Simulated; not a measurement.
A series of calculations on C$_{3}$H$_{5}$ClO

**1. Relaxation**

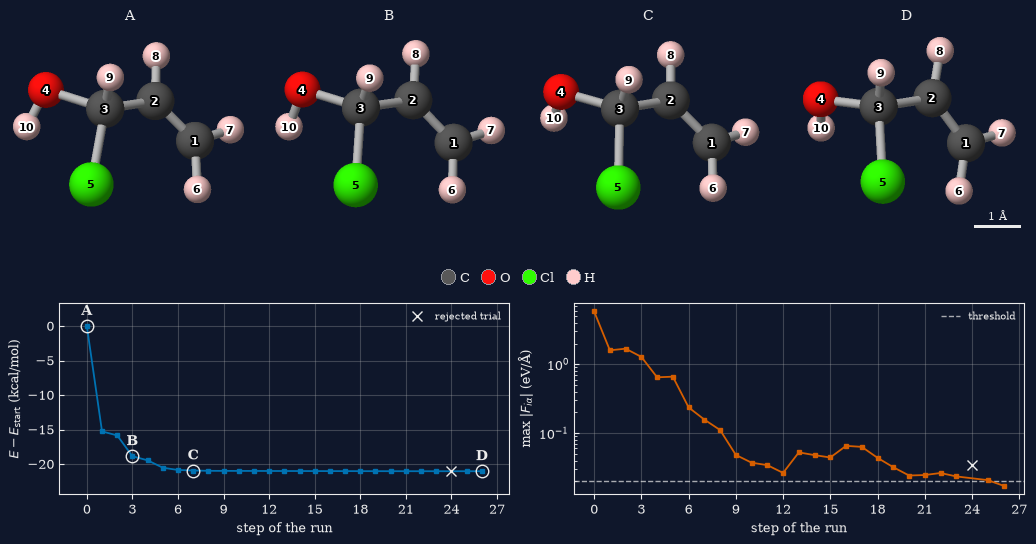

Frames of a relaxation of C3H5ClO, marked on the history of the run. The picture is a ball-and-stick view, seen at a tilt.

The run was meant to prepare an end point of a later path (hydrogen shift) calculation, from a guessed geometry; whether the relaxed structure still is that end point isn't judged here.

Computed with UHF/STO-3G. Set-up: collinear spin; force threshold 0.02 eV/Å; at most 50 steps.

> What happens along the run?

The atom that moves furthest after the best rigid fit is H10 (0.66 Å). By element the largest moves are H 0.66 Å, Cl 0.49 Å, O 0.24 Å, C 0.15 Å. Near-neighbour distances that change, for instance: C3–O4 1.514 → 1.418 Å, O4–H10 0.910 → 0.991 Å, C3–Cl5 1.766 → 1.845 Å, C1–H6 1.144 → 1.081 Å. Among the angles between lasting bonds that change: O4–C3–Cl5 104.2° → 110.3°, C2–C3–O4 107.8° → 113.0°, C2–C3–Cl5 116.1° → 111.3°. Among other motions, groups turn about C3–O4 by about 55°, C2–C3 by about 20°. Over 25 accepted moves (26 points after the start) the energy falls by 21.0 kcal/mol. Largest force component: 5.9 eV/Å at the start, 0.017 eV/Å at the end. The line search rejected the trial step at point 24 of the run, counted from 0. From step 0 to 3: H10 moves most (0.26 Å), energy −18.9 kcal/mol. From step 3 to 7: H10 moves most (0.29 Å), energy −2.07 kcal/mol. From step 7 to 26: H6 moves most (0.39 Å), energy −0.10 kcal/mol.

| step | E − E(0), kcal/mol | largest force component, eV/Å | note |
| --- | --- | --- | --- |
| 0 | 0.00 | 5.8524 |  |
| 1 | -15.27 | 1.5977 |  |
| 2 | -15.85 | 1.6870 |  |
| 3 | -18.86 | 1.2827 |  |
| 4 | -19.46 | 0.6479 |  |
| 5 | -20.53 | 0.6619 |  |
| 6 | -20.85 | 0.2371 |  |
| 7 | -20.93 | 0.1577 |  |
| 8 | -20.98 | 0.1112 |  |
| 9 | -20.99 | 0.0484 |  |
| 10 | -20.99 | 0.0373 |  |
| 11 | -20.99 | 0.0344 |  |
| 12 | -21.00 | 0.0265 |  |
| 13 | -21.01 | 0.0527 |  |
| 14 | -21.01 | 0.0480 |  |
| 15 | -21.01 | 0.0444 |  |
| 16 | -21.02 | 0.0655 |  |
| 17 | -21.02 | 0.0633 |  |
| 18 | -21.02 | 0.0439 |  |
| 19 | -21.03 | 0.0321 |  |
| 20 | -21.03 | 0.0243 |  |
| 21 | -21.03 | 0.0247 |  |
| 22 | -21.03 | 0.0264 |  |
| 23 | -21.03 | 0.0236 |  |
| 24 | -21.03 | 0.0342 | rejected |
| 25 | -21.04 | 0.0208 |  |
| 26 | -21.04 | 0.0173 |  |

Limits of the set-up: Hartree-Fock leaves out electron correlation; STO-3G is a minimal basis, so the numbers are rough.

**2. Relaxation**

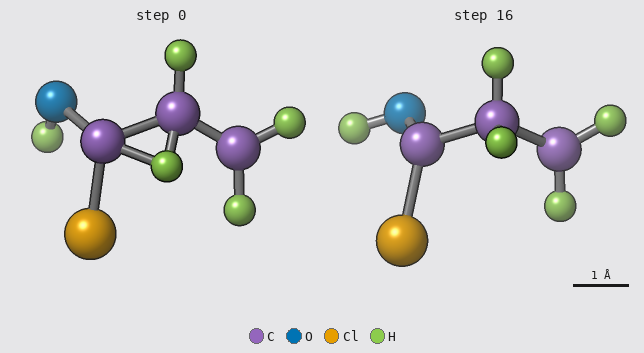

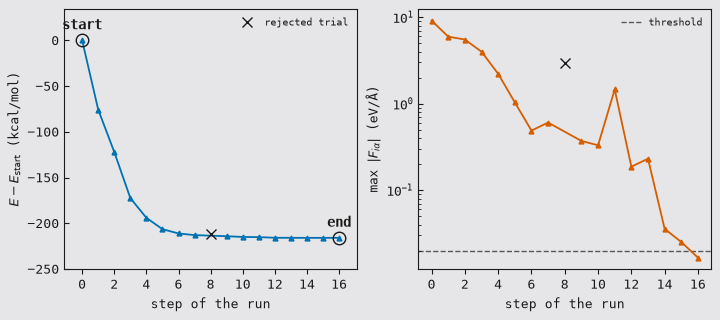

First and last geometry of a relaxation of C$_{3}$H$_{5}$ClO, with the history of the run. The picture is a ball-and-stick view, seen at a tilt.

The run was meant to prepare an end point of a later path (hydrogen shift) calculation, from a guessed geometry; whether the relaxed structure still is that end point isn't judged here.

These are results of an electronic-structure code, UHF/STO-3G, not measurements.

Input file:
```yaml
crystal:
  periodic: [false, false, false]
  atoms:
    - { symbol: C, position_ang: [-1.0683, -0.7604, -0.9714] }
    - { symbol: C, position_ang: [-0.4185, -0.5798, 0.151] }
    - { symbol: C, position_ang: [0.3291, 0.6036, 0.635] }
    - { symbol: O, position_ang: [1.7468, 0.1652, 0.9354] }
    - { symbol: Cl, position_ang: [0.5189, 1.9274, -0.5187] }
    - { symbol: H, position_ang: [-1.2038, 0.0919, -1.7219] }
    - { symbol: H, position_ang: [-1.6026, -1.6457, -1.1982] }
    - { symbol: H, position_ang: [-0.3515, -1.4129, 0.8222] }
    - { symbol: H, position_ang: [-0.75204, 0.43216, -0.07874] }
    - { symbol: H, position_ang: [2.2152, 0.554, 0.2588] }
magnetization:
  spin_polarized: true
basis:
  gaussian: { orbitals: STO-3G }
hamiltonian:
  xc: hf
relax:
  f_tol: 0.02
  max_steps: 50
```

Launched with:
```bash
dft run input.yaml --threads 1 --pin off --max-ram 2048MiB --backend cpu --events-out ev --progress --plain --runs-dir out
```

### Read the history and describe the run.

It converged. The atom that moves furthest after the best rigid fit is H9 (1.07 Å). Largest moves by element: H 1.07 Å, O 0.74 Å, C 0.40 Å, Cl 0.30 Å. Near-neighbour distances that change, for instance: Cl5–H9 2.011 → 2.959 Å, C3–H9 1.307 → 2.146 Å, C1–C2 1.309 → 1.520 Å, C3–O4 1.514 → 1.383 Å. Among the angles between lasting bonds that change: C3–C2–H9 58.8° → 108.1°, H8–C2–H9 150.8° → 107.6°, C1–C2–H9 78.2° → 111.1°. Among other motions, groups turn about C3–O4 by about 70°. Over 15 accepted moves (16 points after the start) the energy falls by 216.0 kcal/mol. Largest force component: 9.2 eV/Å at the start, 0.017 eV/Å at the end. The line search rejected the trial step at point 8 of the run, counted from 0. Cost: 19 s on 1 thread of Arm Neoverse V1, with other jobs on the host, peak memory 0.11 GiB.

Limits of the set-up: Hartree-Fock leaves out electron correlation; STO-3G is a minimal basis, so the numbers are rough.

**3. Path**

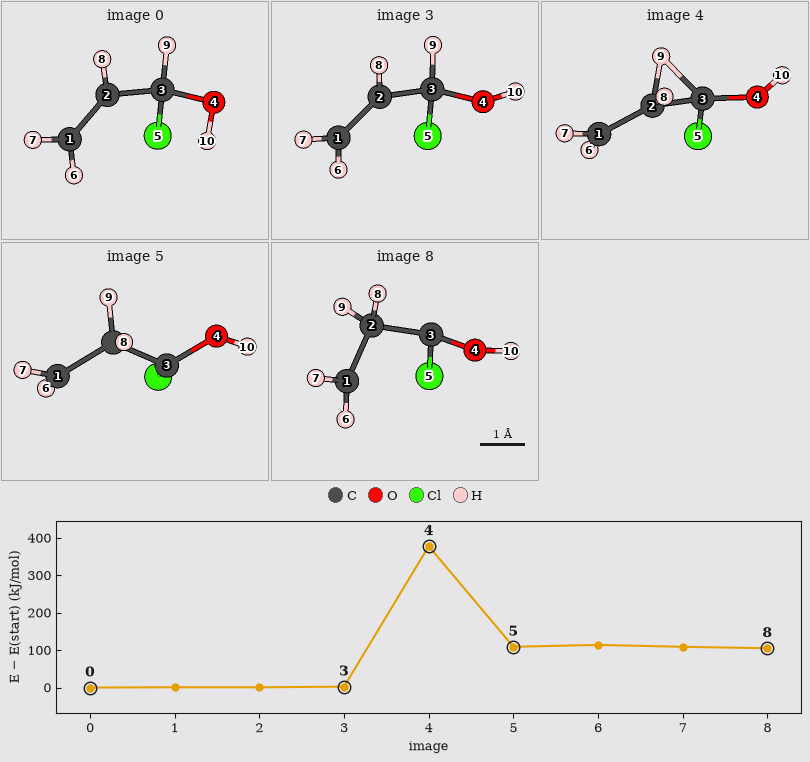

NEB run on C3H5ClO. Images are numbered from 0 (start) to 8 (end). The picture is a ball-and-stick view, seen from a free direction.

Level of theory: UHF/STO-3G. Run with 7 movable images; climbing image; force threshold 0.05 eV/Å; iteration limit 60; starting path through a guess of the saddle point.

### Read off the barrier and say what moves.

Forward barrier 377.8 kJ/mol, backward barrier 272.8 kJ/mol, with image 4 at the top; the reaction energy is +105.0 kJ/mol. The path has more than one stage, and so few images may leave a stage unresolved. Breaking: C3–H9 (1.10 → 1.39 at the top → 2.15 Å). Forming: C2–H9 (2.18 → 1.33 at the top → 1.09 Å). The band converged in 34 iterations. The largest component of the band force went from 13 to 0.035 eV/Å. The climbing image converged on the top of the path. Its vibrational analysis gives one imaginary mode (2787i cm⁻¹), as a transition state must have.

Limits of the set-up: Hartree-Fock leaves out electron correlation; STO-3G is a minimal basis, so the numbers are rough.
